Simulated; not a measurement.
**Run report: GeHClF, geometry relaxation**

The run: geometry relaxation of GeHClF, multiplicity 2. Method and program: wB97X-V/def2-SVP, UKS.

Figures and captions count atoms from 1; the log counts them from 0 in places.

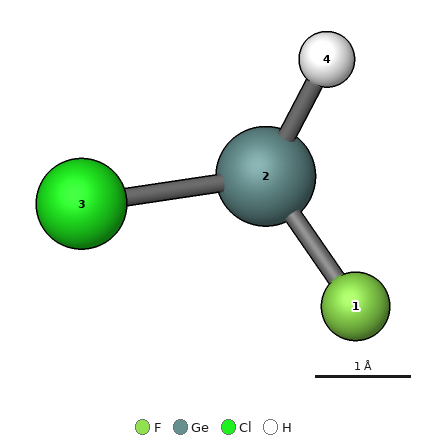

Figure 1. The starting structure (ball-and-stick view, seen on its broad side; atoms are numbered from 1 in the order of the input). Sticks mark near contacts.

The input
```yaml
crystal:
  periodic: [false, false, false]
  atoms:
    - {symbol: F, position_ang: [-0.242000, -0.508000, 1.588600]}
    - {symbol: Ge, position_ang: [0.139900, -0.089200, -0.045500]}
    - {symbol: Cl, position_ang: [-1.390300, 1.244900, -0.698900]}
    - {symbol: H, position_ang: [1.474700, 0.654200, -0.018300]}
basis:
  gaussian:
    orbitals: def2-SVP
magnetization:
  spin_polarized: true
  initial_magnetization: 1
hamiltonian:
  xc: {name: wB97X-V}
relax: {}
```

Run as:
```bash
dft run input.yaml --threads 1 --pin off --max-ram 3480MiB --events-out events.jsonl --progress --plain --runs-dir runs
```

Log
```
The last accepted step is kept in runs//last_step.txt (removed where the run ends without a failure and the disk answers)
Functional definition: wB97X-V
  name "wB97X-V"
  parameter omega = 0.3/bohr
  parameter cx = 0.167
  parameter cx1 = 0.603
  parameter cx2 = 1.194
  parameter css0 = 0.556
  parameter css1 = -0.257
  parameter cos0 = 1.219
  parameter cos1 = -1.850
  parameter b = 6.0
  parameter c = 0.01
  exchange = spin_sum(e_x_unif_sr(omega)*poly(b97_u_x, 1 - cx, cx1, cx2)) + cx*exact_x_sr(omega) + exact_x_lr(omega)
  correlation = spin_sum(e_c_pw_same_spin*poly(b97_u_same, css0, css1))
      + integral(e_c_pw_opposite_spin*poly(b97_u_opposite, cos0, cos1)) + vv10(b, c)
701 factors; integrals over basis functions are off by at most 3.3e-4 eV
184 factors; integrals over basis functions are off by at most 6.4e-7 eV
mean field evaluation 1: about -71751.3877 eV, gradient 2.4e1 eV
mean field evaluation 2: about -71750.8082 eV, gradient 3.1e1 eV
mean field evaluation 4: about -71753.6074 eV, gradient 9.6e-1 eV
mean field evaluation 8: about -71753.6222 eV, gradient 4.4e-2 eV
mean field evaluation 16: about -71753.6223 eV, gradient 4.4e-5 eV
mean field -71753.62230851 eV, -2636.8969834856 hartree, gradient 4.4e-5 eV, S^2 0.752932; 0 other end points of the search recorded, 0 dependent functions left out
the calculation of the forces begins
reference -71753.62230785 eV, -2636.8969834615 hartree; 30, 29 occupied and 39, 40 virtual orbitals, 701 factors
relax step   1: F+E_penalty+E_count = -71753.62230851 eV  Δ(F+E_penalty+E_count) = +0.000e0 eV  max|allowed force component| = 4.437e-1 eV/Å  Δτ_max = 0.0000 Å  (30 SCF iters, accepted)
these checks for a lower state are left out or cut short: starts, cluster_reference, orbital_swaps, neighbouring_geometries, increment
701 factors; integrals over basis functions are off by at most 3.2e-4 eV
184 factors; integrals over basis functions are off by at most 6.4e-7 eV
mean field -71753.63360903 eV, -2636.8973987720 hartree, gradient 4.2e-5 eV, S^2 0.753316; 0 other end points of the search recorded, 0 dependent functions left out
the calculation of the forces begins
reference -71753.63360834 eV, -2636.8973987468 hartree; 30, 29 occupied and 39, 40 virtual orbitals, 701 factors
relax step   2: F+E_penalty+E_count = -71753.63360903 eV  Δ(F+E_penalty+E_count) = -1.130e-2 eV  max|allowed force component| = 1.193e-1 eV/Å  Δτ_max = 0.0250 Å  (32 SCF iters, accepted)
these checks for a lower state are left out or cut short: starts, cluster_reference, orbital_swaps, neighbouring_geometries, increment
701 factors; integrals over basis functions are off by at most 3.2e-4 eV
184 factors; integrals over basis functions are off by at most 6.4e-7 eV
mean field -71753.63456361 eV, -2636.8974338525 hartree, gradient 4.5e-5 eV, S^2 0.753341; 0 other end points of the search recorded, 0 dependent functions left out
the calculation of the forces begins
reference -71753.63456293 eV, -2636.8974338273 hartree; 30, 29 occupied and 39, 40 virtual orbitals, 701 factors
relax step   3: F+E_penalty+E_count = -71753.63456361 eV  Δ(F+E_penalty+E_count) = -9.546e-4 eV  max|allowed force component| = 3.797e-2 eV/Å  Δτ_max = 0.0094 Å  (32 SCF iters, accepted)
these checks for a lower state are left out or cut short: starts, cluster_reference, orbital_swaps, neighbouring_geometries, increment
701 factors; integrals over basis functions are off by at most 3.2e-4 eV
184 factors; integrals over basis functions are off by at most 6.4e-7 eV
mean field evaluation 32: about -71753.6346 eV, gradient 3.0e-5 eV
mean field -71753.63459224 eV, -2636.8974349043 hartree, gradient 3.0e-5 eV, S^2 0.753344; 0 other end points of the search recorded, 0 dependent functions left out
the calculation of the forces begins
reference -71753.63459155 eV, -2636.8974348791 hartree; 30, 29 occupied and 39, 40 virtual orbitals, 701 factors
relax step   4: F+E_penalty+E_count = -71753.63459224 eV  Δ(F+E_penalty+E_count) = -2.862e-5 eV  max|allowed force component| = 1.746e-2 eV/Å  Δτ_max = 0.0011 Å  (25 SCF iters, accepted)
these checks for a lower state are left out or cut short: starts, cluster_reference, orbital_swaps, neighbouring_geometries, increment
701 factors; integrals over basis functions are off by at most 3.2e-4 eV
184 factors; integrals over basis functions are off by at most 6.4e-7 eV
mean field -71753.63459746 eV, -2636.8974350963 hartree, gradient 3.3e-5 eV, S^2 0.753346; 0 other end points of the search recorded, 0 dependent functions left out
the calculation of the forces begins
reference -71753.63459677 eV, -2636.8974350711 hartree; 30, 29 occupied and 39, 40 virtual orbitals, 701 factors
relax step   5: F+E_penalty+E_count = -71753.63459746 eV  Δ(F+E_penalty+E_count) = -5.224e-6 eV  max|allowed force component| = 5.651e-3 eV/Å  Δτ_max = 0.0007 Å  (24 SCF iters, accepted)
```

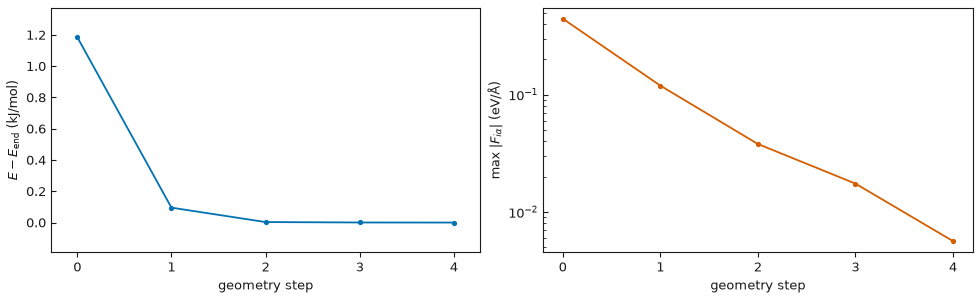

Figure 2. Progress of the relaxation, step by step (the first geometry is step 0 here and step 1 in the log).

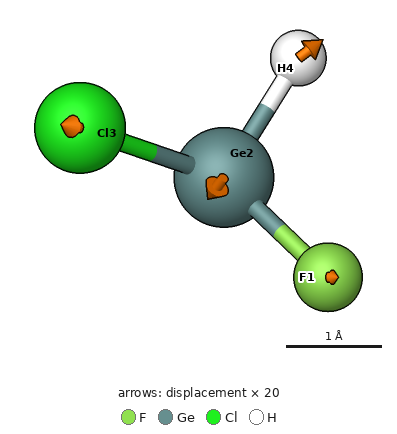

Figure 3. The starting structure with the displacements as orange arrows, magnified 20 times (ball-and-stick view, seen at a tilt). The two geometries are laid on each other by the best rigid fit. The energy falls by 1.19 kJ/mol in 4 geometry steps. Largest force component: 0.44 eV/Å at the start, 0.0057 eV/Å at the end. The largest move after the best rigid fit is that of Ge2, 0.020 Å. By element the largest moves are Ge 0.020 Å, H 0.017 Å, Cl 0.016 Å, F 0.007 Å. Distances before and after: Ge2–H4 1.528 → 1.555 Å, Ge2–Cl3 2.133 → 2.153 Å, F1–Ge2 1.730 → 1.740 Å. (Atoms are counted from 1 in the order of the input.)

```
701 factors; integrals over basis functions are off by at most 3.2e-4 eV
184 factors; integrals over basis functions are off by at most 6.4e-7 eV
mean field -71753.63459746 eV, -2636.8974350963 hartree, gradient 3.3e-5 eV, S^2 0.753346; 1 other end points of the search recorded, 0 dependent functions left out
the calculation of the forces begins
reference -71753.63459677 eV, -2636.8974350711 hartree; 30, 29 occupied and 39, 40 virtual orbitals, 701 factors
Total energy: -71753.63459677 eV, -2636.8974350711 hartree
Atom 0 at    -0.240738    -0.505987     1.595347 Å, force     0.001172    -0.000056    -0.004414 eV/Å
Atom 1 at     0.136542    -0.105857    -0.055146 Å, force    -0.002982     0.001060     0.005651 eV/Å
Atom 2 at    -1.402962     1.253610    -0.702206 Å, force     0.000508    -0.000885    -0.000577 eV/Å
Atom 3 at     1.489459     0.660134    -0.012096 Å, force     0.001302    -0.000120    -0.000660 eV/Å
Dipole moment:     0.342797    -0.112461    -0.273481 e Å
```

Trajectory as extended XYZ (Å, eV, eV/Å), 5 frames, from step=1 to step=5
```
4
Properties=species:S:1:pos:R:3:forces:R:3 step=1 energy=-71753.62231
F    -0.2420   -0.5080    1.5886   -0.0494  -0.0352   0.3066
Ge    0.1399   -0.0892   -0.0455   -0.0721  -0.4437  -0.2706
Cl   -1.3903    1.2449   -0.6989   -0.2501   0.2407  -0.0900
H     1.4747    0.6542   -0.0183    0.3715   0.2383   0.0541
4
Properties=species:S:1:pos:R:3:forces:R:3 step=2 energy=-71753.63361
F    -0.2408   -0.5011    1.5914   -0.0226  -0.0542   0.1193
Ge    0.1386   -0.1116   -0.0565   -0.0302   0.0240  -0.0793
Cl   -1.3965    1.2525   -0.6976   -0.0378   0.0117  -0.0313
H     1.4810    0.6621   -0.0114    0.0906   0.0185  -0.0087
4
Properties=species:S:1:pos:R:3:forces:R:3 step=3 energy=-71753.63456
F    -0.2392   -0.5067    1.5953   -0.0118  -0.0040   0.0306
Ge    0.1357   -0.1054   -0.0541    0.0060   0.0102  -0.0380
Cl   -1.4035    1.2543   -0.7036    0.0075  -0.0071   0.0079
H     1.4893    0.6597   -0.0117   -0.0018   0.0009  -0.0005
4
Properties=species:S:1:pos:R:3:forces:R:3 step=4 energy=-71753.63459
F    -0.2403   -0.5063    1.5953   -0.0044  -0.0024   0.0142
Ge    0.1363   -0.1058   -0.0545    0.0017   0.0073  -0.0175
Cl   -1.4031    1.2539   -0.7027    0.0037  -0.0041   0.0031
H     1.4894    0.6601   -0.0122   -0.0010  -0.0008   0.0002
4
Properties=species:S:1:pos:R:3:forces:R:3 step=5 energy=-71753.63460
F    -0.2407   -0.5060    1.5953    0.0012  -0.0001  -0.0044
Ge    0.1365   -0.1059   -0.0551   -0.0030   0.0011   0.0057
Cl   -1.4030    1.2536   -0.7022    0.0005  -0.0009  -0.0006
H     1.4895    0.6601   -0.0121    0.0013  -0.0001  -0.0007
```

Summary

| quantity | value |
| --- | --- |
| outcome | converged |
| total energy | −2636.897435 hartree |
| basis functions | 69 |
| largest force | 0.006 eV/Å |
| ⟨S²⟩ | 0.753 |
| SCF solution under orbital rotations | stable |
| dipole moment | 2.17 D |
| hardware | 1 thread of Arm Neoverse V2, 24 GiB of memory available, shared host |
| wall time | 51 s |
| peak memory | 0.28 GiB |
